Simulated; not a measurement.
## H-GaN-H chair monolayer in a perpendicular field

Aim: how the H-GaN-H chair monolayer screens a field along its normal, and what the field does to its bands. A positive field points along +c.

Main program and level: unnamed code; plane-wave DFT, PBE-D3(BJ), built-in PAW (set soft_1); PAW set soft_1.

### Step 1. Set-up

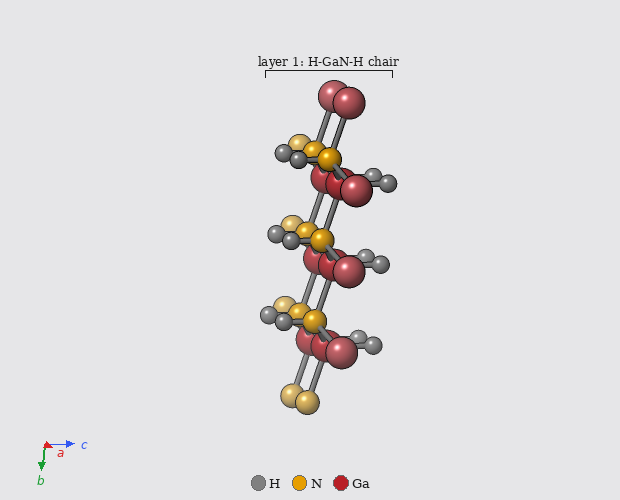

The cell as given, from the side, with the c axis across the page (hydrogen grey, nitrogen orange, gallium red). 2×3×1 cells are drawn. Some periodic images of atoms are drawn too.

The cell holds 4 atoms: 2 H, 1 N and 1 Ga. Cell: a = 3.184 Å, b = 3.184 Å, c = 37.393 Å, α = 90.0°, β = 90.0°, γ = 120.0°. Vacuum lies along c.

### Step 2. Relaxing the slab

The starting cell is a guess, so the in-plane lattice and the atoms are relaxed first, with the slab cut off from its images along the normal.

input.yaml reads:

```yaml
crystal:
  lattice:
    - [3.1845, 0.0, 0.0]
    - [-1.59225, 2.7578578984, 0.0]
    - [0.0, 0.0, 37.3933333353]
  atoms:
    - { symbol: H, position: [0.6666666667, 0.3333333333, 0.4573007666] }
    - { symbol: "N", position: [0.6666666667, 0.3333333333, 0.4845783562] }
    - { symbol: Ga, position: [0.3333333333, 0.6666666667, 0.501782849] }
    - { symbol: H, position: [0.3333333333, 0.6666666667, 0.5426992334] }
  periodic: [true, true, false]
kpoints:
  mp_grid: { grid: [12, 12, 1] }
hamiltonian:
  xc: pbe
  dispersion: d3bj
  pseudopotentials: { kind: paw, paw: { folder: soft_1 } }
scf:
  occupations: { method: fermi_dirac, width: 0.05 }
  convergence: { dr2_threshold: 1.0e-09 }
relax:
  f_tol: 0.004
  max_steps: 90
  cell: {}
output:
  write_potential: true
  write_density: true
  volumetric_format: npy
```

On the command line:

```sh
$ dft run input.yaml --threads 2 --pin off --max-ram 3072MiB --backend cpu --events-out ev --progress --plain --runs-dir out
```

Numbers of over 12 decimals in the logs are rounded to 6 here.

The log of the run:

```text
Warning: relax.cell: scf.convergence.dr2_threshold = 1e-9 eV is looser than the 2.2980047439e-10 eV advised for a relaxation that steers and ends on the stress (1e-10 eV for each atom of the cell: 4, times the square of relax.cell.stress_2d_tol = 0.05 N/m over 13.2 Å (the atoms' height at the walk's start and 5 Å past either face), 3.790e-2 GPa, over a crystal's default 0.05). What an SCF threshold leaves in a stress goes as its square root, and in the free energy as the threshold itself, and one threshold admits the most on a small cell: [figures from the program's tests cut] Set scf.convergence.dr2_threshold to 2.2980047439e-10 eV or tighter. [rest of the remark cut]
Engine: dft, x86_64-unknown-linux-gnu
Pseudopotentials: kind: paw
Pseudopotential: H, paw, valence charge 1, recommended cutoff 420 eV (normal), soft_1/H.paw
Pseudopotential: N, paw, valence charge 5, recommended cutoff 420 eV (normal), soft_1/N.paw
Pseudopotential: Ga, paw, valence charge 13, recommended cutoff 420 eV (normal), soft_1/Ga.paw
Functional definition: PBE
  parameter kappa = 0.804
  parameter beta = 0.066725
  exchange = pbe_x(kappa = kappa, mu = beta*pi^2/3)
  correlation = pbe_c(beta = beta)
Crystal: 4 atoms, lattice volume = 328.403 Å³
Basis set: ecut = 420 eV, 6473 PW (Γ), exchange–correlation on 48×48×500 points (8 copies of the dense FFT grid, shifted against one another)
Bands: 14, of which v1, the nominal top of the filled ones, is band 10 counted from 1 (9 counted from 0)
Symmetry: 6 space group operations
Space group: P3m1 (ITA 156), of the structure as read, at distance tolerance 6.9e-5 Å
k-points: 19 of 144 (time reversal used)
Non-local potential: H, projectors of the file, l = 0: 2, l = 1: 1
Non-local potential: N, projectors of the file, l = 0: 2, l = 1: 2, l = 2: 1
Non-local potential: Ga, projectors of the file, l = 0: 2, l = 1: 2, l = 2: 3, l = 3: 1
PAW form: soft (Blöchl's): semilocal exchange-correlation on the pseudo side does not see the compensation charge
PAW one-centre angular grid: H, 110 points (default); XC on 64 Gauss nodes
PAW one-centre angular grid: N, 110 points (default); XC on 64 Gauss nodes
PAW one-centre angular grid: Ga, 590 points (default); XC on 64 Gauss nodes
Initial density: superposition of atomic densities (neutral atoms: chi_scale 0, normalization atom)
Initial wavefunctions: pseudopotential atomic-orbital guess
Functional: x = pbe(κ = 0.804, μ = 0.219515), c = pbe(β = 0.066725)
SCF iter   1: F=—  HF=-4202.607670 eV  |F-HF|=—  |Δ(HF+E_count)|=         —  Δρ=4.86e-2  dr2=9.03e0  ethr=3.10e-3  ⟨swp⟩=10.2  Hψ=2266  notcnv=0
preconditioner: auto → Resta (q_TF=auto, 1.711 Å⁻¹)  ε∞=1.3  [insulator: Δε(μ)=5.219 eV  Ē_g=16.826 eV  σ=0.050 eV  W_gap=1.00  n_scr=20 (ndim 8)  ℏωp=9.2 eV  f_vac=0.825  D(μ)=0.00/eV (n_scr^D=0)  ε∞_Penn≈1.3  vacuum switching on, ρ_ref=2.1e-2 e/Å³]
SCF iter   2: F=—  HF=-4200.263629 eV  |F-HF|=—  |Δ(HF+E_count)|=    2.34e0  Δρ=2.67e-2  dr2=1.50e0  ethr=3.10e-3  ⟨swp⟩=5.1  Hψ=950  notcnv=0  defer=1
SCF iter   3: F=—  HF=-4199.896822 eV  |F-HF|=—  |Δ(HF+E_count)|=   3.67e-1  Δρ=8.46e-3  dr2=1.59e-1  ethr=3.10e-3  ⟨swp⟩=3.1  Hψ=708  notcnv=0
SCF iter   4: F=—  HF=-4199.865460 eV  |F-HF|=—  |Δ(HF+E_count)|=   3.14e-2  Δρ=2.45e-3  dr2=2.38e-2  ethr=7.94e-4  ⟨swp⟩=5.0  Hψ=654  notcnv=0  defer=1
SCF iter   5: F=—  HF=-4199.860746 eV  |F-HF|=—  |Δ(HF+E_count)|=   4.71e-3  Δρ=5.46e-4  dr2=1.22e-3  ethr=1.19e-4  ⟨swp⟩=6.2  Hψ=697  notcnv=0  defer=4
SCF iter   6: F=—  HF=-4199.860566 eV  |F-HF|=—  |Δ(HF+E_count)|=   1.80e-4  Δρ=2.06e-4  dr2=5.91e-5  ethr=6.11e-6  ⟨swp⟩=2.8  Hψ=608  notcnv=0
SCF iter   7: F=—  HF=-4199.860612 eV  |F-HF|=—  |Δ(HF+E_count)|=   4.54e-5  Δρ=7.64e-5  dr2=1.32e-5  ethr=2.95e-7  ⟨swp⟩=2.8  Hψ=514  notcnv=0
SCF iter   8: F=—  HF=-4199.860609 eV  |F-HF|=—  |Δ(HF+E_count)|=   2.90e-6  Δρ=1.40e-5  dr2=6.99e-7  ethr=6.58e-8  ⟨swp⟩=2.9  Hψ=543  notcnv=0
SCF iter   9: F=—  HF=-4199.860577 eV  |F-HF|=—  |Δ(HF+E_count)|=   3.21e-5  Δρ=3.47e-6  dr2=4.66e-8  ethr=3.50e-9  ⟨swp⟩=2.5  Hψ=500  notcnv=0
SCF iter  10: F=—  HF=-4199.860577 eV  |F-HF|=—  |Δ(HF+E_count)|=   2.86e-8  Δρ=1.15e-6  dr2=3.32e-9  ethr=2.33e-10  ⟨swp⟩=2.7  Hψ=500  notcnv=0
SCF iter  11: F=-4199.860577 eV  HF=-4199.860577 eV  |F-HF|=4.55e-11  |Δ(HF+E_count)|=   2.37e-9  Δρ=2.68e-7  dr2=1.94e-10  ethr=5.00e-12  ⟨swp⟩=9.5  Hψ=1778  notcnv=0
SCF 1 converged in 11 iterations: F = -4199.860577 eV  dr2 = 1.94e-10
  greatest PAW one-centre occupation: 0.995 electrons in one spin orbital (limit 2), on the Ga atom at site 2 (counted from 0), in its partial waves of l = 2
relax step   1: F+E_penalty+E_count = -4199.86057670 eV  Δ(F+E_penalty+E_count) = +0.000e0 eV  max|allowed force component| = 9.703e-1 eV/Å  Δτ_max = 0.0000 Å  P = +2.203 N/m  Ω = 328.403 Å³  fix = [c, alpha, beta]  reactions: c +0.000 N/m  (11 SCF iters, accepted)
Crystal: 4 atoms, lattice volume = 326.880 Å³
Basis set: ecut = 420 eV, 6413 PW (Γ), exchange–correlation on 48×48×500 points (8 copies of the dense FFT grid, shifted against one another)
Initial density: handed on by an earlier stage of this run
Initial wavefunctions: those handed on with the density
iter 1 solved again at ethr=3.43e-4 eV; its pass at ethr=3.10e-3 eV (dr2=6.86e-2 eV) is discarded
SCF iter   1: F=—  HF=-4199.932822 eV  |F-HF|=—  |Δ(HF+E_count)|=         —  Δρ=4.18e-3  dr2=6.98e-2  ethr=3.43e-4  ⟨swp⟩=1.8  Hψ=2145  notcnv=0
preconditioner: auto → Resta (q_TF=auto, 1.713 Å⁻¹)  ε∞=1.4  [insulator: Δε(μ)=2.824 eV  Ē_g=15.002 eV  σ=0.050 eV  W_gap=1.00  n_scr=20 (ndim 8)  ℏωp=9.2 eV  f_vac=0.843  D(μ)=0.00/eV (n_scr^D=0)  ε∞_Penn≈1.4  vacuum switching on, ρ_ref=1.6e-2 e/Å³]
SCF iter   2: F=—  HF=-4199.919628 eV  |F-HF|=—  |Δ(HF+E_count)|=   1.32e-2  Δρ=1.87e-3  dr2=1.28e-2  ethr=3.43e-4  ⟨swp⟩=5.1  Hψ=762  notcnv=0
SCF iter   3: F=—  HF=-4199.917051 eV  |F-HF|=—  |Δ(HF+E_count)|=   2.58e-3  Δρ=1.08e-3  dr2=1.33e-3  ethr=6.41e-5  ⟨swp⟩=3.4  Hψ=580  notcnv=0
SCF iter   4: F=—  HF=-4199.917086 eV  |F-HF|=—  |Δ(HF+E_count)|=   3.54e-5  Δρ=3.92e-4  dr2=3.85e-4  ethr=6.65e-6  ⟨swp⟩=2.6  Hψ=477  notcnv=0
SCF iter   5: F=—  HF=-4199.917017 eV  |F-HF|=—  |Δ(HF+E_count)|=   6.89e-5  Δρ=5.28e-5  dr2=8.23e-6  ethr=1.92e-6  ⟨swp⟩=2.3  Hψ=424  notcnv=0
SCF iter   6: F=—  HF=-4199.917000 eV  |F-HF|=—  |Δ(HF+E_count)|=   1.68e-5  Δρ=1.78e-5  dr2=7.50e-7  ethr=4.11e-8  ⟨swp⟩=2.9  Hψ=499  notcnv=0
SCF iter   7: F=—  HF=-4199.916966 eV  |F-HF|=—  |Δ(HF+E_count)|=   3.47e-5  Δρ=6.96e-6  dr2=1.18e-7  ethr=3.75e-9  ⟨swp⟩=2.5  Hψ=511  notcnv=0
[...]
preconditioner: auto → Resta (q_TF=auto, 1.710 Å⁻¹)  ε∞=1.4  [insulator: Δε(μ)=2.911 eV  Ē_g=15.157 eV  σ=0.050 eV  W_gap=1.00  n_scr=20 (ndim 8)  ℏωp=9.1 eV  f_vac=0.846  D(μ)=0.00/eV (n_scr^D=0)  ε∞_Penn≈1.4  vacuum switching on, ρ_ref=1.7e-2 e/Å³]
SCF iter   2: F=—  HF=-4199.920813 eV  |F-HF|=—  |Δ(HF+E_count)|=   2.65e-4  Δρ=3.33e-4  dr2=2.70e-4  ethr=6.24e-6  ⟨swp⟩=2.2  Hψ=479  notcnv=0
SCF iter   3: F=—  HF=-4199.920755 eV  |F-HF|=—  |Δ(HF+E_count)|=   5.81e-5  Δρ=1.06e-4  dr2=2.74e-5  ethr=1.35e-6  ⟨swp⟩=3.2  Hψ=482  notcnv=0
SCF iter   4: F=—  HF=-4199.920738 eV  |F-HF|=—  |Δ(HF+E_count)|=   1.74e-5  Δρ=3.19e-5  dr2=6.30e-6  ethr=1.37e-7  ⟨swp⟩=3.2  Hψ=469  notcnv=0
SCF iter   5: F=—  HF=-4199.920738 eV  |F-HF|=—  |Δ(HF+E_count)|=   4.71e-8  Δρ=8.89e-6  dr2=1.38e-7  ethr=3.15e-8  ⟨swp⟩=2.9  Hψ=480  notcnv=0
SCF iter   6: F=—  HF=-4199.920705 eV  |F-HF|=—  |Δ(HF+E_count)|=   3.23e-5  Δρ=1.91e-6  dr2=1.02e-8  ethr=6.88e-10  ⟨swp⟩=2.6  Hψ=505  notcnv=0
SCF iter   7: F=-4199.920705 eV  HF=-4199.920705 eV  |F-HF|=2.86e-10  |Δ(HF+E_count)|=   1.05e-8  Δρ=4.77e-7  dr2=5.99e-10  ethr=5.00e-12  ⟨swp⟩=9.5  Hψ=1744  notcnv=0
SCF 3 converged in 7 iterations: F = -4199.920705 eV  dr2 = 5.99e-10
relax step   3: F+E_penalty+E_count = -4199.92070530 eV  Δ(F+E_penalty+E_count) = -3.740e-3 eV  max|allowed force component| = 3.617e-2 eV/Å  Δτ_max = 0.0017 Å  P = +0.482 N/m  Ω = 330.275 Å³  energy of the carried Pulay correction = -3.792e-4 eV  fix = [c, alpha, beta]  reactions: c +0.000 N/m  (7 SCF iters, accepted)
[...]
relax step   4: F+E_penalty+E_count = -4199.92124915 eV  Δ(F+E_penalty+E_count) = -5.438e-4 eV  max|allowed force component| = 6.150e-3 eV/Å  Δτ_max = 0.0017 Å  P = +0.017 N/m  Ω = 333.008 Å³  energy of the carried Pulay correction = -9.289e-4 eV  fix = [c, alpha, beta]  reactions: c +0.000 N/m  (7 SCF iters, accepted)
[...]
relax step   5: F+E_penalty+E_count = -4199.92123221 eV  Δ(F+E_penalty+E_count) = +1.694e-5 eV  max|allowed force component| = 3.068e-3 eV/Å  Δτ_max = 0.0001 Å  P = +0.000 N/m  Ω = 333.101 Å³  energy of the carried Pulay correction = -9.475e-4 eV  fix = [c, alpha, beta]  reactions: c +0.000 N/m  (5 SCF iters, accepted)
Initial wavefunctions: pseudopotential atomic-orbital guess (no wavefunctions were taken with the density)
iter 1 solved again at ethr=2.42e-7 eV; its pass at ethr=3.10e-3 eV (dr2=4.84e-5 eV) is discarded
SCF iter   1: F=—  HF=-4199.919237 eV  |F-HF|=—  |Δ(HF+E_count)|=         —  Δρ=9.56e-5  dr2=8.49e-7  ethr=2.42e-7  ⟨swp⟩=4.9  Hψ=2970  notcnv=0
preconditioner: auto → Resta (q_TF=auto, 1.707 Å⁻¹)  ε∞=1.4  [insulator: Δε(μ)=2.958 eV  Ē_g=15.043 eV  σ=0.050 eV  W_gap=1.00  n_scr=20 (ndim 8)  ℏωp=9.1 eV  f_vac=0.846  D(μ)=0.00/eV (n_scr^D=0)  ε∞_Penn≈1.4  vacuum switching on, ρ_ref=1.6e-2 e/Å³]
SCF iter   2: F=—  HF=-4199.921080 eV  |F-HF|=—  |Δ(HF+E_count)|=   1.84e-3  Δρ=4.81e-5  dr2=2.66e-7  ethr=4.25e-9  ⟨swp⟩=2.8  Hψ=558  notcnv=0
SCF iter   3: F=—  HF=-4199.922150 eV  |F-HF|=—  |Δ(HF+E_count)|=   1.07e-3  Δρ=9.19e-6  dr2=9.13e-8  ethr=1.33e-9  ⟨swp⟩=3.0  Hψ=591  notcnv=0
SCF iter   4: F=—  HF=-4199.922243 eV  |F-HF|=—  |Δ(HF+E_count)|=   9.30e-5  Δρ=1.20e-6  dr2=3.87e-9  ethr=4.56e-10  ⟨swp⟩=2.9  Hψ=511  notcnv=0
iter 5 met the thresholds in force, and the SCF goes on: an eigenvalue changes by 15.98 meV, over its tolerance of 1.06 meV (output.eigenvalues, Limitations)
SCF iter   5: F=-4199.922247 eV  HF=-4199.922246 eV  |F-HF|=6.12e-7  |Δ(HF+E_count)|=   3.01e-6  Δρ=4.06e-7  dr2=2.80e-10  ethr=5.00e-12  ⟨swp⟩=16.6  Hψ=2496  notcnv=0
iter 6 met the thresholds in force, and the SCF goes on: an eigenvalue changes by 3.94 meV, over its tolerance of 1.04 meV (output.eigenvalues, Limitations)
SCF iter   6: F=-4199.922247 eV  HF=-4199.922247 eV  |F-HF|=1.67e-7  |Δ(HF+E_count)|=   4.45e-7  Δρ=1.50e-7  dr2=3.88e-11  ethr=1.40e-12  ⟨swp⟩=7.7  Hψ=1764  notcnv=0
Mixer restart at iter 6: flushing history
SCF iter   7: F=-4199.922247 eV  HF=-4199.922247 eV  |F-HF|=9.19e-11  |Δ(HF+E_count)|=   1.67e-7  Δρ=9.08e-8  dr2=4.20e-11  ethr=1.00e-12  ⟨swp⟩=7.3  Hψ=1725  notcnv=0
SCF 6 converged in 7 iterations: F = -4199.922247 eV  dr2 = 4.20e-11
relax step   6: F+E_penalty+E_count = -4199.92224705 eV  Δ(F+E_penalty+E_count) = -1.015e-3 eV  max|allowed force component| = 2.773e-3 eV/Å  Δτ_max = 0.0000 Å  P = +0.016 N/m  Ω = 333.101 Å³  fix = [c, alpha, beta]  reactions: c +0.000 N/m  stress off target by 1.65e-2 N/m on what of the cell is left free  SCF on the basis re-selected at this cell (its energy is not comparable with the rows above)  (7 SCF iters)
basis re-selected at this cell: Δ(F+E_penalty+E_count) = -1.015e-3 eV, ΔP = +0.016 N/m vs the last step (what re-selecting the basis moved, of the pressure what is left beyond the Pulay correction that the steps carried, after the strain that the cell walked since its last selection, with what the two solves' SCF thresholds leave and, on support functions, any second-order correction that the steps lacked; it is no m [...]
SCF converged after 7 iterations
an eigenvalue changed by more than its tolerance at an iteration that met the thresholds in force, so the SCF went on 2 times, its first undamped step at iteration 6: the last check found none over its tolerance
Free energy (F): -4199.922247 eV
Harris-Foulkes:  -4199.922247 eV  (|F-HF|=9.19e-11)
Internal energy: -4199.922247 eV  (E = F + TS)
E sigma→0 (E₀):  -4199.922247 eV
Fermi energy:    -4.270462 eV
--- Per-component energies (eV) ---
  E_band       = -292.110581
  E_kinetic    = 267.193965
  E_local      = -36209.379671  (includes V_loc(G=0)·N_el)
  E_nonlocal   = -54.798006
  E_hartree    = 18146.061150
  E_xc         = -139.536679
  E_vxc        = -152.936508  (∫ρ·V_xc dr)
  E_paw        = -2123.931052  (= ΣΔE_a)
  E_vpaw       = -434.310852  (= ΣTr[D̂ρ^β])
  E_aug_tail   = -0.001283  (compensation charges beyond the density's cutoff)
  E_ewald      = 15914.761588
  E_disp       = -0.292258  (pairwise vdW)
  E_smearing   = -0.000000  (= −TS)
  E_closure    = 0.000000  (closes the sum)
  Σ components = -4199.922247   (vs F -4199.922247, Δ=0.00e0)
--- Forces (eV/Å), atoms counted from 1 ---
  atom   1  H     -0.00000000    -0.00000000    -0.00261644
  atom   2  N     -0.00000000    -0.00000000     0.00277239
  atom   3  Ga     0.00000000     0.00000000     0.00025621
  atom   4  H      0.00000000     0.00000000    -0.00041314
  max |Σ_I F_I| component: 9.90e-7 eV/Å
--- 2D stress c σ (N/m, compression-positive) ---
        0.016452      -0.000000      -0.000000
       -0.000000       0.016452      -0.000000
       -0.000000      -0.000000       0.000000
  P = ½ c Tr σ = 0.0165 N/m
--- Band table (eV; the first three rows and the last of 19) ---
  k-point 0: bands = [... 6 lower, -12.4503, -7.5191, -5.7834, -5.7834, -2.8084 (-2.8084°), -1.5657, -1.2227, -0.6737]
  k-point 1: bands = [... 6 lower, -12.3908, -7.5025, -6.2059, -5.8764, -2.5847 (-2.5847°), -1.4051, -1.0212, -0.4959]
  k-point 2: bands = [... 6 lower, -12.2219, -7.6635, -6.9012, -6.1205, -2.1204 (-2.1204°), -0.9765, -0.5212, 0.0078]
  k-point 18: bands = [... 6 lower, -10.8074, -10.2987, -9.0193, -6.3434, 0.7347, 1.6188, 2.8042, 2.9854]
  ° read free of the cell's end (the report's vacuum.weakly_bound_levels)
--- Relaxed structure (5 steps of the walk, 5 accepted, 1 SCFs on fresh bases) ---
  F+E_penalty+E_count = -4199.92224705 eV   max|allowed force component| = 2.773e-3 eV/Å   (the final SCF, on the basis selected at the relaxed cell)
  cell:  # Å, volume = 333.1011 Å³
    - [3.207197, 1.6798946208723975e-18, 0]
    - [-1.603598, 2.777514, 0]
    - [0, 0, 37.3933333353]
  atoms:
    - { symbol: H, position: [0.666667, 0.333333, 0.456053] }
    - { symbol: N, position: [0.666667, 0.333333, 0.483449] }
    - { symbol: Ga, position: [0.333333, 0.666667, 0.502739] }
    - { symbol: H, position: [0.333333, 0.666667, 0.544120] }
```

Wall time 38 s (2 threads of Intel Xeon Platinum 8259CL at 2.50GHz (Skylake/Cascade Lake), shared host); peak memory 0.76 GiB.

Step by step:

```csv
step,energy less that of the first step (eV),largest force component (eV/Å),volume (Å³)
1,0.0000,0.9703,328.40
2,-0.0564,0.1290,326.88
3,-0.0601,0.0362,330.28
4,-0.0607,0.0062,333.01
5,-0.0607,0.0031,333.10
6*,-0.0617,0.0028,333.10
```

Relaxation steps marked * repeat the geometry before them on a plane-wave basis chosen anew for their cell, so energy and pressure can jump there.

The run keeps the 6 symmetry operations that it works with, so distortions that break them were not tested.

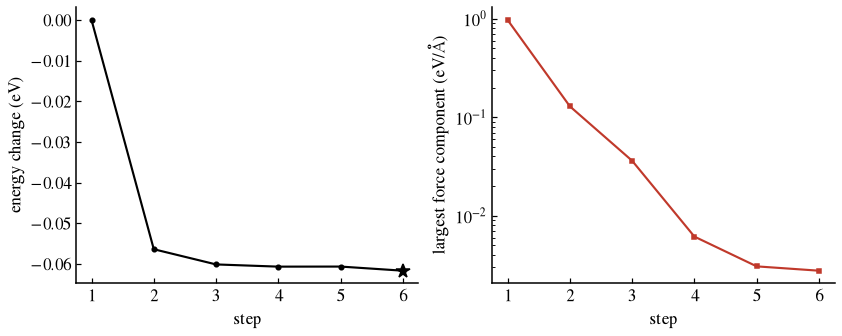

Energy and largest force along the relaxation. Stars mark steps on a basis chosen anew.

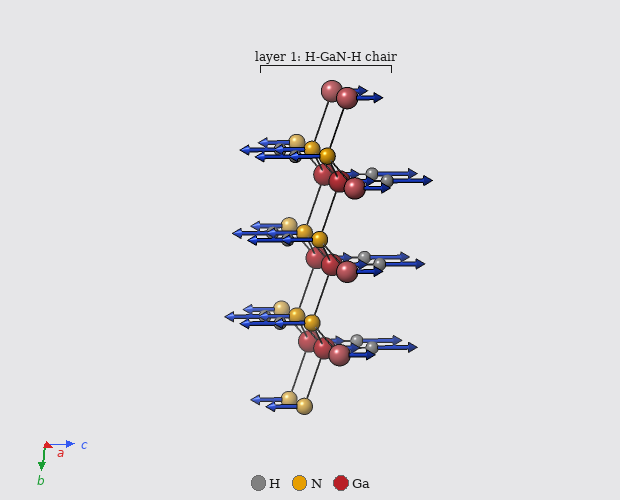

Displacements in the relaxation, exaggerated, measured against the changing cell; the longest in the cell stands for 0.05 Å. 2×3×1 cells are drawn. Some periodic images of atoms are drawn too.

```csv
cell as run,before,after,change
a (Å),3.184,3.207,+0.7 %
b (Å),3.184,3.207,+0.7 %
```

The atoms that moved most (Å, along periodic axes as changes of fractional coordinates times the final cell, across vacuum about the mean position):

```csv
atom,dx,dy,dz,length
H4,0.000,0.000,0.053,0.053
H1,0.000,0.000,-0.047,0.047
N2,0.000,0.000,-0.042,0.042
Ga3,0.000,0.000,0.036,0.036
```

The relaxed structure:

```xyz
4
Lattice="3.2072 0.0000 0.0000 -1.6036 2.7775 0.0000 0.0000 0.0000 37.3933" Properties=species:S:1:pos:R:3
H     1.6036    0.9258   17.0533
N     1.6036    0.9258   18.0778
Ga    0.0000    1.8517   18.7991
H     0.0000    1.8517   20.3465
```

This step gave:

| Property | Result |
| --- | --- |
| gap on the k-mesh | 2.975 eV |

The lattice constant a goes from 3.184 to 3.207 Å.

(Continued in part 2 of 2.)

[Logs are printed without paths, hosts, clocks, repeated set-up lines and the standing remarks that a program may print on its own settings, such as how far it seeks lower states.]

[Hosts, paths, dates, database ids (printed as entryN), source tags and the programs' standing remarks are cut or masked in the printed files.]

[Maps of the electrostatic potential energy from the program leave out the sawtooth potential of an applied field or a dipole correction, so their vacuum need not be flat; planar profiles and work functions include it.]
